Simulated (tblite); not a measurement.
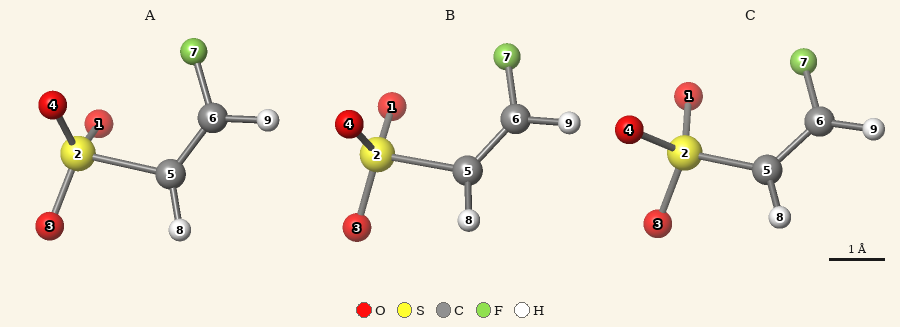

3 geometries from one relaxation of C2H2FO3S (multiplicity 2), in shuffled order. A ball-and-stick model, seen at a tilt.

Computed with GFN2-xTB geometry optimisation, gas phase (tblite 0.8.0). 

> Order the frames from highest to lowest energy.

C, B, A. They are steps 0, 41, 72, at +132.6 kJ/mol, +2.36 kJ/mol relative to the last. The atom that moves furthest after the best rigid fit is O4 (0.64 Å). By element the largest moves are O 0.64 Å, H 0.59 Å, F 0.59 Å, C 0.21 Å, S 0.16 Å. Some distances before and after: O1–S2 1.641 → 1.437 Å, S2–C5 1.739 → 1.886 Å, S2–O4 1.520 → 1.437 Å, S2–O3 1.493 → 1.440 Å. Among the angles between lasting bonds that change: O1–S2–C5 115.0° → 99.2°, C6–C5–H8 117.0° → 130.6°, O3–S2–O4 104.8° → 117.3°. Among other motions, groups turn about S2–C5 by about 40°. After 72 geometry steps the energy has fallen by 132.6 kJ/mol. Cost: 0.28 s on 1 thread of Arm Neoverse V2, on a shared host.
